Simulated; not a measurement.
## CH10BNSi3: molecular dynamics (part 1 of 4)

System: CH10BNSi3.
Method: UKS PBE/STO-3G.

It belongs to a series of runs on one base structure; here: dynamics from the start. Figures and captions count atoms from 1; the log counts them from 0 in places.

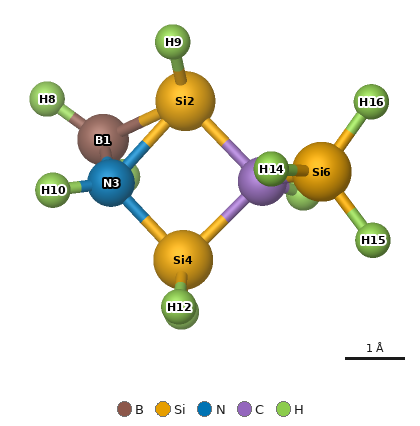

*The structure as given in the input (ball-and-stick view, seen at a tilt; atoms are numbered from 1 in the order of the input).*

Results in brief:

```json
{"quantity": "outcome", "value": "finished"}
{"quantity": "mean temperature over the second half", "value": "1427 K"}
{"quantity": "trajectory", "value": "250 steps, 62.5 fs"}
{"quantity": "ensemble", "value": "nvt_nose_hoover"}
{"quantity": "temperature in the input", "value": "1500.0 K"}
{"quantity": "time step", "value": "0.25 fs"}
{"quantity": "potential energy (last step)", "value": "−26665.4039 eV"}
{"quantity": "mean-field energy (last step)", "value": "−26665.4039 eV"}
{"quantity": "largest force (length of the vector) (last step)", "value": "6.018 eV/Å"}
{"quantity": "hardware", "value": "1 thread of Intel Xeon (Granite Rapids), 16 GiB of memory available, shared host"}
{"quantity": "wall time", "value": "14 min"}
{"quantity": "peak memory", "value": "0.16 GiB"}
```

So short a trajectory is not equilibrated.

Input:
```yaml
crystal:
  periodic: [false, false, false]
  atoms:
    - { symbol: B, position_ang: [1.009424, -2.058047, -0.923284] }
    - { symbol: Si, position_ang: [-0.039518, -1.321622, 0.562427] }
    - { symbol: "N", position_ang: [1.404721, -0.581959, -0.409616] }
    - { symbol: Si, position_ang: [0.464229, 0.808171, -1.057198] }
    - { symbol: C, position_ang: [-0.987615, 0.26212, 0.032149] }
    - { symbol: Si, position_ang: [-1.491936, 1.465527, 1.386772] }
    - { symbol: H, position_ang: [0.501853, -2.115393, -1.984948] }
    - { symbol: H, position_ang: [1.80253, -2.861569, -0.595945] }
    - { symbol: H, position_ang: [0.34787, -1.41258, 1.986803] }
    - { symbol: H, position_ang: [2.478813, -0.521182, -0.318868] }
    - { symbol: H, position_ang: [0.264262, 0.675166, -2.498449] }
    - { symbol: H, position_ang: [1.003509, 2.131703, -0.754975] }
    - { symbol: H, position_ang: [-1.869225, 0.073833, -0.610976] }
    - { symbol: H, position_ang: [-0.339635, 1.930396, 2.145554] }
    - { symbol: H, position_ang: [-2.125058, 2.622406, 0.76712] }
    - { symbol: H, position_ang: [-2.447123, 0.880328, 2.317733] }
magnetization:
  spin_polarized: true
basis:
  gaussian: { orbitals: STO-3G }
hamiltonian:
  xc: pbe
md:
  timestep: 0.25
  n_steps: 250
  ensemble: nvt_nose_hoover
  temperature: 1500.0
  initial_velocities: maxwell_boltzmann
  seed: 780204
  nose_hoover: { tau: 20.0, chain_length: 5 }
```

Command:
```bash
dft run input.yaml --threads 1 --pin off --max-ram 2048MiB --backend cpu --events-out ev --progress --plain --runs-dir out
```

The program's output:
```
Engine: dft, x86_64-unknown-linux-gnu
Functional definition: PBE
  parameter kappa = 0.804
  parameter beta = 0.06672455060314922
  exchange = pbe_x(kappa = kappa, mu = beta*pi^2/3)
  correlation = pbe_c(beta = beta)
715 factors; integrals over basis functions are off by at most 1.5e-5 eV
mean field evaluation 1: about -26663.7857 eV, gradient 2.5e1 eV
mean field evaluation 2: about -26660.3511 eV, gradient 3.4e1 eV
mean field evaluation 4: about -26667.8691 eV, gradient 1.6e0 eV
mean field evaluation 8: about -26667.7530 eV, gradient 3.7e-2 eV
mean field -26667.75296015 eV, -980.0218452335 hartree, gradient 8.6e-6 eV, S^2 0.000000; 0 other end points of the search recorded, 0 dependent functions left out
the calculation of the forces begins
reference -26667.75298746 eV, -980.0218462369 hartree; 35, 35 occupied and 17, 17 virtual orbitals, 715 factors
md step     0: t =     0.00 fs  T =  1500.0 K  F+E_penalty+E_count = -26667.75296015 eV  E_kin = 2.714460 eV  conserved = -26665.03850018 eV  (26 SCF iters)
these checks for a lower state are left out or cut short: starts, cluster_reference, orbital_swaps, neighbouring_geometries, increment
715 factors; integrals over basis functions are off by at most 1.5e-5 eV
mean field evaluation 16: about -26667.8655 eV, gradient 4.5e-1 eV
mean field -26667.73505597 eV, -980.0211872670 hartree, gradient 1.6e-5 eV, S^2 0.000000; 0 other end points of the search recorded, 0 dependent functions left out
the calculation of the forces begins
reference -26667.73508330 eV, -980.0211882713 hartree; 35, 35 occupied and 17, 17 virtual orbitals, 715 factors
md step     1: t =     0.25 fs  T =  1490.3 K  F+E_penalty+E_count = -26667.73505597 eV  E_kin = 2.696917 eV  conserved = -26665.03813988 eV  (28 SCF iters)
[... from here on the SCF iterations and repeated set-up lines of each step are left out, up to the last step ...]
md step     2: t =     0.50 fs  T =  1465.1 K  F+E_penalty+E_count = -26667.68904597 eV  E_kin = 2.651324 eV  conserved = -26665.03772990 eV  (29 SCF iters)
md step     3: t =     0.75 fs  T =  1427.6 K  F+E_penalty+E_count = -26667.62072476 eV  E_kin = 2.583449 eV  conserved = -26665.03731042 eV  (22 SCF iters)
md step     4: t =     1.00 fs  T =  1381.2 K  F+E_penalty+E_count = -26667.53620572 eV  E_kin = 2.499396 eV  conserved = -26665.03690926 eV  (23 SCF iters)
md step     5: t =     1.25 fs  T =  1329.1 K  F+E_penalty+E_count = -26667.44145932 eV  E_kin = 2.405138 eV  conserved = -26665.03654388 eV  (23 SCF iters)
md step     6: t =     1.50 fs  T =  1274.4 K  F+E_penalty+E_count = -26667.34200564 eV  E_kin = 2.306206 eV  conserved = -26665.03622503 eV  (23 SCF iters)
md step     7: t =     1.75 fs  T =  1219.9 K  F+E_penalty+E_count = -26667.24272342 eV  E_kin = 2.207491 eV  conserved = -26665.03595853 eV  (23 SCF iters)
md step     8: t =     2.00 fs  T =  1167.7 K  F+E_penalty+E_count = -26667.14774363 eV  E_kin = 2.113138 eV  conserved = -26665.03574495 eV  (23 SCF iters)
md step     9: t =     2.25 fs  T =  1119.8 K  F+E_penalty+E_count = -26667.06040728 eV  E_kin = 2.026503 eV  conserved = -26665.03558365 eV  (23 SCF iters)
md step    10: t =     2.50 fs  T =  1077.6 K  F+E_penalty+E_count = -26666.98325919 eV  E_kin = 1.950143 eV  conserved = -26665.03547208 eV  (23 SCF iters)
md step    11: t =     2.75 fs  T =  1042.1 K  F+E_penalty+E_count = -26666.91807066 eV  E_kin = 1.885843 eV  conserved = -26665.03540591 eV  (23 SCF iters)
md step    12: t =     3.00 fs  T =  1013.8 K  F+E_penalty+E_count = -26666.86588603 eV  E_kin = 1.834658 eV  conserved = -26665.03538268 eV  (23 SCF iters)
md step    13: t =     3.25 fs  T =   993.0 K  F+E_penalty+E_count = -26666.82707770 eV  E_kin = 1.796974 eV  conserved = -26665.03539749 eV  (24 SCF iters)
md step    14: t =     3.50 fs  T =   979.5 K  F+E_penalty+E_count = -26666.80142115 eV  E_kin = 1.772581 eV  conserved = -26665.03544385 eV  (24 SCF iters)
md step    15: t =     3.75 fs  T =   973.0 K  F+E_penalty+E_count = -26666.78818452 eV  E_kin = 1.760764 eV  conserved = -26665.03551555 eV  (24 SCF iters)
md step    16: t =     4.00 fs  T =   972.8 K  F+E_penalty+E_count = -26666.78622772 eV  E_kin = 1.760399 eV  conserved = -26665.03560599 eV  (24 SCF iters)
md step    17: t =     4.25 fs  T =   978.1 K  F+E_penalty+E_count = -26666.79411077 eV  E_kin = 1.770065 eV  conserved = -26665.03570859 eV  (24 SCF iters)
md step    18: t =     4.50 fs  T =   988.1 K  F+E_penalty+E_count = -26666.81020194 eV  E_kin = 1.788148 eV  conserved = -26665.03581635 eV  (24 SCF iters)
md step    19: t =     4.75 fs  T =  1001.8 K  F+E_penalty+E_count = -26666.83277758 eV  E_kin = 1.812937 eV  conserved = -26665.03592514 eV  (24 SCF iters)
md step    20: t =     5.00 fs  T =  1018.3 K  F+E_penalty+E_count = -26666.86009141 eV  E_kin = 1.842695 eV  conserved = -26665.03603518 eV  (24 SCF iters)
md step    21: t =     5.25 fs  T =  1036.5 K  F+E_penalty+E_count = -26666.89039224 eV  E_kin = 1.875675 eV  conserved = -26665.03614943 eV  (27 SCF iters)
md step    22: t =     5.50 fs  T =  1055.5 K  F+E_penalty+E_count = -26666.92188275 eV  E_kin = 1.910074 eV  conserved = -26665.03627702 eV  (24 SCF iters)
md step    23: t =     5.75 fs  T =  1074.2 K  F+E_penalty+E_count = -26666.95260143 eV  E_kin = 1.943922 eV  conserved = -26665.03642831 eV  (24 SCF iters)
md step    24: t =     6.00 fs  T =  1091.3 K  F+E_penalty+E_count = -26666.98026013 eV  E_kin = 1.974912 eV  conserved = -26665.03661720 eV  (24 SCF iters)
md step    25: t =     6.25 fs  T =  1105.3 K  F+E_penalty+E_count = -26667.00206505 eV  E_kin = 2.000235 eV  conserved = -26665.03685372 eV  (23 SCF iters)
md step    26: t =     6.50 fs  T =  1114.3 K  F+E_penalty+E_count = -26667.01460142 eV  E_kin = 2.016463 eV  conserved = -26665.03713633 eV  (24 SCF iters)
md step    27: t =     6.75 fs  T =  1116.0 K  F+E_penalty+E_count = -26667.01387370 eV  E_kin = 2.019593 eV  conserved = -26665.03744904 eV  (24 SCF iters)
md step    28: t =     7.00 fs  T =  1108.1 K  F+E_penalty+E_count = -26666.99557804 eV  E_kin = 2.005328 eV  conserved = -26665.03775623 eV  (29 SCF iters)
md step    29: t =     7.25 fs  T =  1088.4 K  F+E_penalty+E_count = -26666.95566736 eV  E_kin = 1.969637 eV  conserved = -26665.03800217 eV  (29 SCF iters)
md step    30: t =     7.50 fs  T =  1055.2 K  F+E_penalty+E_count = -26666.89120214 eV  E_kin = 1.909600 eV  conserved = -26665.03811698 eV  (29 SCF iters)
md step    31: t =     7.75 fs  T =  1008.2 K  F+E_penalty+E_count = -26666.80138649 eV  E_kin = 1.824437 eV  conserved = -26665.03803095 eV  (29 SCF iters)
md step    32: t =     8.00 fs  T =   948.5 K  F+E_penalty+E_count = -26666.68858011 eV  E_kin = 1.716499 eV  conserved = -26665.03769350 eV  (29 SCF iters)
md step    33: t =     8.25 fs  T =   879.7 K  F+E_penalty+E_count = -26666.55898786 eV  E_kin = 1.591946 eV  conserved = -26665.03709879 eV  (29 SCF iters)
md step    34: t =     8.50 fs  T =   807.2 K  F+E_penalty+E_count = -26666.42265713 eV  E_kin = 1.460726 eV  conserved = -26665.03630504 eV  (24 SCF iters)
md step    35: t =     8.75 fs  T =   738.0 K  F+E_penalty+E_count = -26666.29249017 eV  E_kin = 1.335594 eV  conserved = -26665.03544537 eV  (24 SCF iters)
md step    36: t =     9.00 fs  T =   679.8 K  F+E_penalty+E_count = -26666.18220450 eV  E_kin = 1.230112 eV  conserved = -26665.03469553 eV  (24 SCF iters)
md step    37: t =     9.25 fs  T =   638.8 K  F+E_penalty+E_count = -26666.10364369 eV  E_kin = 1.156013 eV  conserved = -26665.03422718 eV  (24 SCF iters)
md step    38: t =     9.50 fs  T =   619.3 K  F+E_penalty+E_count = -26666.06418729 eV  E_kin = 1.120673 eV  conserved = -26665.03414588 eV  (23 SCF iters)
md step    39: t =     9.75 fs  T =   622.0 K  F+E_penalty+E_count = -26666.06515628 eV  E_kin = 1.125544 eV  conserved = -26665.03445114 eV  (24 SCF iters)
md step    40: t =    10.00 fs  T =   644.4 K  F+E_penalty+E_count = -26666.10179148 eV  E_kin = 1.166115 eV  conserved = -26665.03504104 eV  (24 SCF iters)
md step    41: t =    10.25 fs  T =   681.5 K  F+E_penalty+E_count = -26666.16475157 eV  E_kin = 1.233338 eV  conserved = -26665.03575563 eV  (24 SCF iters)
md step    42: t =    10.50 fs  T =   727.2 K  F+E_penalty+E_count = -26666.24249792 eV  E_kin = 1.315936 eV  conserved = -26665.03643671 eV  (24 SCF iters)
md step    43: t =    10.75 fs  T =   775.2 K  F+E_penalty+E_count = -26666.32370432 eV  E_kin = 1.402758 eV  conserved = -26665.03697293 eV  (27 SCF iters)
md step    44: t =    11.00 fs  T =   820.3 K  F+E_penalty+E_count = -26666.39902045 eV  E_kin = 1.484517 eV  conserved = -26665.03731489 eV  (24 SCF iters)
md step    45: t =    11.25 fs  T =   859.1 K  F+E_penalty+E_count = -26666.46192640 eV  E_kin = 1.554664 eV  conserved = -26665.03746758 eV  (24 SCF iters)
md step    46: t =    11.50 fs  T =   889.4 K  F+E_penalty+E_count = -26666.50877859 eV  E_kin = 1.609465 eV  conserved = -26665.03746773 eV  (23 SCF iters)
md step    47: t =    11.75 fs  T =   910.4 K  F+E_penalty+E_count = -26666.53834652 eV  E_kin = 1.647569 eV  conserved = -26665.03736227 eV  (23 SCF iters)
md step    48: t =    12.00 fs  T =   922.5 K  F+E_penalty+E_count = -26666.55113958 eV  E_kin = 1.669359 eV  conserved = -26665.03719796 eV  (24 SCF iters)
md step    49: t =    12.25 fs  T =   926.3 K  F+E_penalty+E_count = -26666.54872738 eV  E_kin = 1.676286 eV  conserved = -26665.03701189 eV  (24 SCF iters)
md step    50: t =    12.50 fs  T =   923.0 K  F+E_penalty+E_count = -26666.53318432 eV  E_kin = 1.670327 eV  conserved = -26665.03682868 eV  (24 SCF iters)
md step    51: t =    12.75 fs  T =   913.8 K  F+E_penalty+E_count = -26666.50670165 eV  E_kin = 1.653589 eV  conserved = -26665.03666204 eV  (24 SCF iters)
md step    52: t =    13.00 fs  T =   899.7 K  F+E_penalty+E_count = -26666.47135780 eV  E_kin = 1.628091 eV  conserved = -26665.03651651 eV  (24 SCF iters)
md step    53: t =    13.25 fs  T =   881.8 K  F+E_penalty+E_count = -26666.42902426 eV  E_kin = 1.595654 eV  conserved = -26665.03639057 eV  (24 SCF iters)
md step    54: t =    13.50 fs  T =   860.9 K  F+E_penalty+E_count = -26666.38137452 eV  E_kin = 1.557917 eV  conserved = -26665.03627754 eV  (24 SCF iters)
md step    55: t =    13.75 fs  T =   838.0 K  F+E_penalty+E_count = -26666.32996981 eV  E_kin = 1.516418 eV  conserved = -26665.03616782 eV  (24 SCF iters)
md step    56: t =    14.00 fs  T =   813.8 K  F+E_penalty+E_count = -26666.27638838 eV  E_kin = 1.472718 eV  conserved = -26665.03605061 eV  (24 SCF iters)
md step    57: t =    14.25 fs  T =   789.4 K  F+E_penalty+E_count = -26666.22236906 eV  E_kin = 1.428547 eV  conserved = -26665.03591834 eV  (24 SCF iters)
md step    58: t =    14.50 fs  T =   765.9 K  F+E_penalty+E_count = -26666.16992748 eV  E_kin = 1.385920 eV  conserved = -26665.03576594 eV  (24 SCF iters)
md step    59: t =    14.75 fs  T =   744.5 K  F+E_penalty+E_count = -26666.12142001 eV  E_kin = 1.347202 eV  conserved = -26665.03559485 eV  (24 SCF iters)
md step    60: t =    15.00 fs  T =   726.7 K  F+E_penalty+E_count = -26666.07951625 eV  E_kin = 1.315081 eV  conserved = -26665.03541311 eV  (24 SCF iters)
md step    61: t =    15.25 fs  T =   714.2 K  F+E_penalty+E_count = -26666.04706555 eV  E_kin = 1.292440 eV  conserved = -26665.03523554 eV  (24 SCF iters)
md step    62: t =    15.50 fs  T =   708.5 K  F+E_penalty+E_count = -26666.02685867 eV  E_kin = 1.282124 eV  conserved = -26665.03508168 eV  (24 SCF iters)
md step    63: t =    15.75 fs  T =   711.0 K  F+E_penalty+E_count = -26666.02131690 eV  E_kin = 1.286629 eV  conserved = -26665.03497343 eV  (24 SCF iters)
md step    64: t =    16.00 fs  T =   722.7 K  F+E_penalty+E_count = -26666.03215978 eV  E_kin = 1.307774 eV  conserved = -26665.03492835 eV  (24 SCF iters)
md step    65: t =    16.25 fs  T =   744.0 K  F+E_penalty+E_count = -26666.06012659 eV  E_kin = 1.346424 eV  conserved = -26665.03495668 eV  (24 SCF iters)
md step    66: t =    16.50 fs  T =   774.9 K  F+E_penalty+E_count = -26666.10480852 eV  E_kin = 1.402307 eV  conserved = -26665.03506075 eV  (29 SCF iters)
md step    67: t =    16.75 fs  T =   814.5 K  F+E_penalty+E_count = -26666.16461641 eV  E_kin = 1.473980 eV  conserved = -26665.03523200 eV  (24 SCF iters)
md step    68: t =    17.00 fs  T =   861.5 K  F+E_penalty+E_count = -26666.23688928 eV  E_kin = 1.558916 eV  conserved = -26665.03545883 eV  (24 SCF iters)
md step    69: t =    17.25 fs  T =   913.8 K  F+E_penalty+E_count = -26666.31808339 eV  E_kin = 1.653679 eV  conserved = -26665.03572669 eV  (24 SCF iters)
md step    70: t =    17.50 fs  T =   969.3 K  F+E_penalty+E_count = -26666.40399816 eV  E_kin = 1.754144 eV  conserved = -26665.03602282 eV  (24 SCF iters)
md step    71: t =    17.75 fs  T =  1025.4 K  F+E_penalty+E_count = -26666.48998325 eV  E_kin = 1.855685 eV  conserved = -26665.03633754 eV  (24 SCF iters)
md step    72: t =    18.00 fs  T =  1079.4 K  F+E_penalty+E_count = -26666.57110809 eV  E_kin = 1.953349 eV  conserved = -26665.03666449 eV  (24 SCF iters)
md step    73: t =    18.25 fs  T =  1128.4 K  F+E_penalty+E_count = -26666.64230053 eV  E_kin = 2.041992 eV  conserved = -26665.03699358 eV  (25 SCF iters)
md step    74: t =    18.50 fs  T =  1169.5 K  F+E_penalty+E_count = -26666.69851507 eV  E_kin = 2.116450 eV  conserved = -26665.03731341 eV  (24 SCF iters)
md step    75: t =    18.75 fs  T =  1200.1 K  F+E_penalty+E_count = -26666.73496870 eV  E_kin = 2.171786 eV  conserved = -26665.03759987 eV  (25 SCF iters)
md step    76: t =    19.00 fs  T =  1217.8 K  F+E_penalty+E_count = -26666.74753489 eV  E_kin = 2.203694 eV  conserved = -26665.03781487 eV  (29 SCF iters)
md step    77: t =    19.25 fs  T =  1220.7 K  F+E_penalty+E_count = -26666.73333578 eV  E_kin = 2.209099 eV  conserved = -26665.03790850 eV  (29 SCF iters)
md step    78: t =    19.50 fs  T =  1208.5 K  F+E_penalty+E_count = -26666.69151478 eV  E_kin = 2.186946 eV  conserved = -26665.03782167 eV  (29 SCF iters)
md step    79: t =    19.75 fs  T =  1182.0 K  F+E_penalty+E_count = -26666.62409233 eV  E_kin = 2.139057 eV  conserved = -26665.03750586 eV  (29 SCF iters)
md step    80: t =    20.00 fs  T =  1144.3 K  F+E_penalty+E_count = -26666.53665764 eV  E_kin = 2.070833 eV  conserved = -26665.03694386 eV  (24 SCF iters)
md step    81: t =    20.25 fs  T =  1100.5 K  F+E_penalty+E_count = -26666.43855123 eV  E_kin = 1.991440 eV  conserved = -26665.03617554 eV  (24 SCF iters)
md step    82: t =    20.50 fs  T =  1057.2 K  F+E_penalty+E_count = -26666.34215175 eV  E_kin = 1.913099 eV  conserved = -26665.03531892 eV  (24 SCF iters)
md step    83: t =    20.75 fs  T =  1021.9 K  F+E_penalty+E_count = -26666.26104254 eV  E_kin = 1.849295 eV  conserved = -26665.03454950 eV  (24 SCF iters)
md step    84: t =    21.00 fs  T =  1001.4 K  F+E_penalty+E_count = -26666.20730722 eV  E_kin = 1.812103 eV  conserved = -26665.03405785 eV  (23 SCF iters)
md step    85: t =    21.25 fs  T =   999.9 K  F+E_penalty+E_count = -26666.18866136 eV  E_kin = 1.809372 eV  conserved = -26665.03397401 eV  (24 SCF iters)
md step    86: t =    21.50 fs  T =  1018.3 K  F+E_penalty+E_count = -26666.20646855 eV  E_kin = 1.842744 eV  conserved = -26665.03431475 eV  (23 SCF iters)
md step    87: t =    21.75 fs  T =  1054.0 K  F+E_penalty+E_count = -26666.25544732 eV  E_kin = 1.907318 eV  conserved = -26665.03497145 eV  (24 SCF iters)
md step    88: t =    22.00 fs  T =  1101.4 K  F+E_penalty+E_count = -26666.32522024 eV  E_kin = 1.993094 eV  conserved = -26665.03575919 eV  (24 SCF iters)
md step    89: t =    22.25 fs  T =  1153.6 K  F+E_penalty+E_count = -26666.40305433 eV  E_kin = 2.087617 eV  conserved = -26665.03648688 eV  (24 SCF iters)
md step    90: t =    22.50 fs  T =  1204.0 K  F+E_penalty+E_count = -26666.47676144 eV  E_kin = 2.178812 eV  conserved = -26665.03701603 eV  (28 SCF iters)
md step    91: t =    22.75 fs  T =  1247.3 K  F+E_penalty+E_count = -26666.53687106 eV  E_kin = 2.257143 eV  conserved = -26665.03728930 eV  (29 SCF iters)
md step    92: t =    23.00 fs  T =  1280.2 K  F+E_penalty+E_count = -26666.57765969 eV  E_kin = 2.316698 eV  conserved = -26665.03731765 eV  (29 SCF iters)
md step    93: t =    23.25 fs  T =  1301.5 K  F+E_penalty+E_count = -26666.59713907 eV  E_kin = 2.355229 eV  conserved = -26665.03715551 eV  (29 SCF iters)
md step    94: t =    23.50 fs  T =  1311.6 K  F+E_penalty+E_count = -26666.59636033 eV  E_kin = 2.373521 eV  conserved = -26665.03687016 eV  (28 SCF iters)
md step    95: t =    23.75 fs  T =  1312.1 K  F+E_penalty+E_count = -26666.57844872 eV  E_kin = 2.374468 eV  conserved = -26665.03652752 eV  (28 SCF iters)
md step    96: t =    24.00 fs  T =  1305.3 K  F+E_penalty+E_count = -26666.54764052 eV  E_kin = 2.362124 eV  conserved = -26665.03617858 eV  (28 SCF iters)
md step    97: t =    24.25 fs  T =  1293.6 K  F+E_penalty+E_count = -26666.50848805 eV  E_kin = 2.340923 eV  conserved = -26665.03586014 eV  (28 SCF iters)
md step    98: t =    24.50 fs  T =  1279.3 K  F+E_penalty+E_count = -26666.46526429 eV  E_kin = 2.315068 eV  conserved = -26665.03559634 eV  (28 SCF iters)
md step    99: t =    24.75 fs  T =  1264.4 K  F+E_penalty+E_count = -26666.42155004 eV  E_kin = 2.288113 eV  conserved = -26665.03540256 eV  (28 SCF iters)
md step   100: t =    25.00 fs  T =  1250.4 K  F+E_penalty+E_count = -26666.37996333 eV  E_kin = 2.262684 eV  conserved = -26665.03528522 eV  (28 SCF iters)
md step   101: t =    25.25 fs  T =  1238.0 K  F+E_penalty+E_count = -26666.34202273 eV  E_kin = 2.240327 eV  conserved = -26665.03524321 eV  (28 SCF iters)
md step   102: t =    25.50 fs  T =  1227.6 K  F+E_penalty+E_count = -26666.30814590 eV  E_kin = 2.221504 eV  conserved = -26665.03526550 eV  (28 SCF iters)
md step   103: t =    25.75 fs  T =  1218.9 K  F+E_penalty+E_count = -26666.27780076 eV  E_kin = 2.205735 eV  conserved = -26665.03533267 eV  (28 SCF iters)
md step   104: t =    26.00 fs  T =  1211.2 K  F+E_penalty+E_count = -26666.24979532 eV  E_kin = 2.191878 eV  conserved = -26665.03541810 eV  (29 SCF iters)
md step   105: t =    26.25 fs  T =  1203.8 K  F+E_penalty+E_count = -26666.22266858 eV  E_kin = 2.178517 eV  conserved = -26665.03549436 eV  (29 SCF iters)
md step   106: t =    26.50 fs  T =  1196.0 K  F+E_penalty+E_count = -26666.19510451 eV  E_kin = 2.164365 eV  conserved = -26665.03553925 eV  (29 SCF iters)
md step   107: t =    26.75 fs  T =  1187.3 K  F+E_penalty+E_count = -26666.16628329 eV  E_kin = 2.148620 eV  conserved = -26665.03553700 eV  (29 SCF iters)
md step   108: t =    27.00 fs  T =  1177.7 K  F+E_penalty+E_count = -26666.13611449 eV  E_kin = 2.131195 eV  conserved = -26665.03548470 eV  (29 SCF iters)
md step   109: t =    27.25 fs  T =  1167.5 K  F+E_penalty+E_count = -26666.10530422 eV  E_kin = 2.112795 eV  conserved = -26665.03538724 eV  (29 SCF iters)
md step   110: t =    27.50 fs  T =  1157.6 K  F+E_penalty+E_count = -26666.07527980 eV  E_kin = 2.094846 eV  conserved = -26665.03525829 eV  (28 SCF iters)
md step   111: t =    27.75 fs  T =  1149.0 K  F+E_penalty+E_count = -26666.04799257 eV  E_kin = 2.079301 eV  conserved = -26665.03511490 eV  (30 SCF iters)
md step   112: t =    28.00 fs  T =  1143.0 K  F+E_penalty+E_count = -26666.02565435 eV  E_kin = 2.068384 eV  conserved = -26665.03497615 eV  (29 SCF iters)
```
